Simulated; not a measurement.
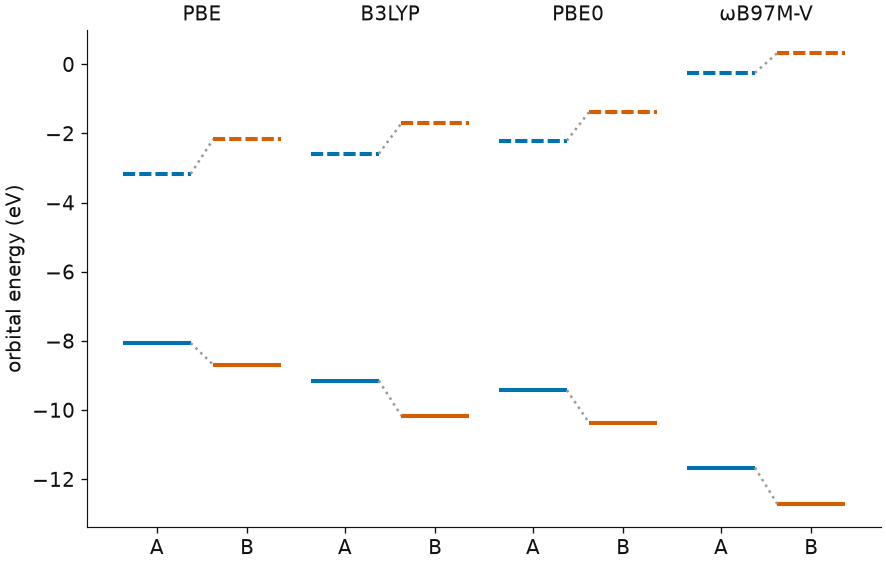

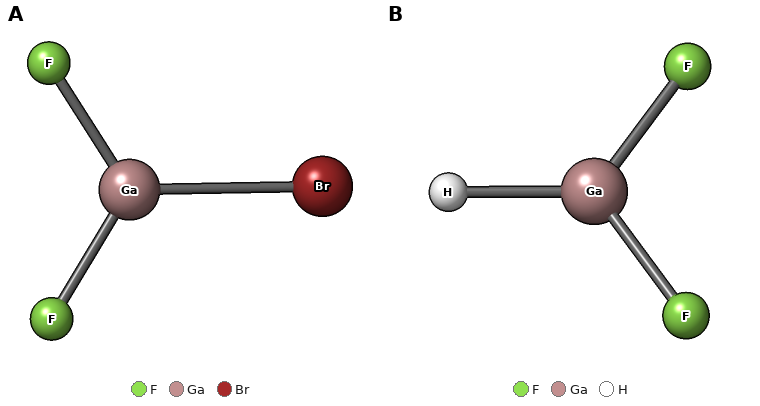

One change: A, GaBrF₂ (SMILES [F][Ga]([F])[Br]), becomes B, GaHF₂ (SMILES [F][GaH][F]). Br on Ga is replaced by H. HOMO (solid) and LUMO (dashed) computed in def2-TZVPP at PBE0-D4/def2-TZVP geometries, both minima by their frequencies, gas phase. Empty levels above zero depend strongly on the basis.

Q: What does the change do to HOMO and LUMO?

A: PBE: the HOMO falls by 0.63 eV, the LUMO rises by 1.00 eV, and the separation goes from 4.90 to 6.53 eV. B3LYP: the HOMO falls by 1.02 eV, the LUMO rises by 0.88 eV, and the separation goes from 6.56 to 8.46 eV. PBE0: the HOMO falls by 0.96 eV, the LUMO rises by 0.84 eV, and the separation goes from 7.22 to 9.02 eV. ωB97M-V: the HOMO falls by 1.06 eV, the LUMO rises by 0.58 eV, and the separation goes from 11.42 to 13.05 eV.

Q: Do the functionals agree on the effect?

A: They agree on the direction for both levels; the HOMO shift lies between −1.06 and −0.63 eV and the LUMO shift between 0.58 and 1.00 eV, while the separations themselves differ by up to 6.5 eV between functionals.
